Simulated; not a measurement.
# Electron bands of 1T-HgBr₂ monolayer

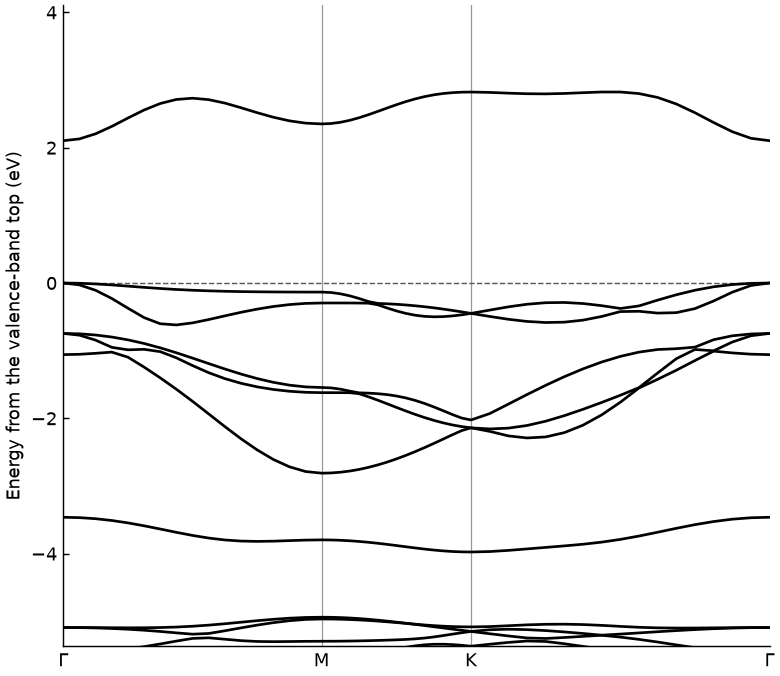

1T-HgBr₂ monolayer; a = 4.062 Å in the plane. These bands were taken from a PBE calculation by the program (a plane-wave cutoff of 420 eV and 18 × 18 × 1 k-points). Zero is the top of the valence band.

Both band edges lie at Γ on this path. The smallest gap on the path, 2.10 eV, is a vertical one to within 0.01 eV. The uppermost set of filled bands, five in number, spans 2.8 eV on these lines. A gap of 0.7 eV parts them from the next set. PBE as a rule gives too small a gap, so the measured one is probably larger. Spin–orbit coupling is left out.

Measured cost: 15 s on 2 threads of Arm Neoverse V2, shared host (SCF, bands and DOS, PBE-D3(BJ), HgBr2, 3 atoms, k-mesh 18×18×1, cutoff 420 eV).
